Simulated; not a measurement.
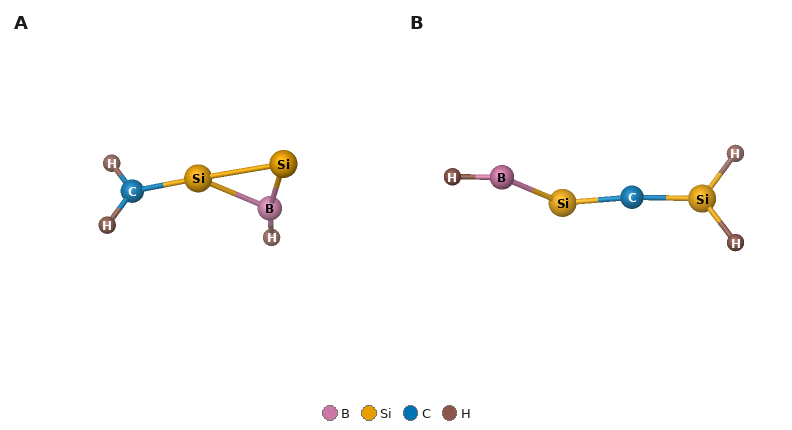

2 stationary structures of one formula. Geometries: PBE0-D4/def2-TZVP. Electronic energies: PBE-D4/def2-TZVPP, without zero-point energy. No frequency run is at hand to confirm each as a minimum. Each is one conformer, not always the lowest.

Which is lowest in energy, and by how much?

A is lowest (Cs); B lies 258.8 kJ/mol above it (Cs).

Give E(B) − E(A) in kJ/mol at these levels too: PBE0-D4/def2-TZVP; r2SCAN-D4/def2-TZVPP; ωB97M-V/def2-TZVPP; PBE-D4/def2-TZVPP; B3LYP-D4/def2-TZVPP; PBE0-D4/def2-TZVPP; RHF-CCSD(T) (frozen core)/def2-TZVPP.

| level | E(B) − E(A) (kJ/mol) |
| --- | --- |
| PBE0-D4/def2-TZVP | +266.9 |
| r2SCAN-D4/def2-TZVPP | +256.4 |
| ωB97M-V/def2-TZVPP | +254.7 |
| PBE-D4/def2-TZVPP | +258.8 |
| B3LYP-D4/def2-TZVPP | +229.5 |
| PBE0-D4/def2-TZVPP | +267.9 |
| RHF-CCSD(T) (frozen core)/def2-TZVPP | +233.2 |

Cost: 14 timed runs behind this (inputs of 7 atoms) needed 3.4 s to 2.1 min of wall time each (median 8.3 s), on 2 threads of Arm Neoverse N1. The hosts were shared, and the program was a development build.
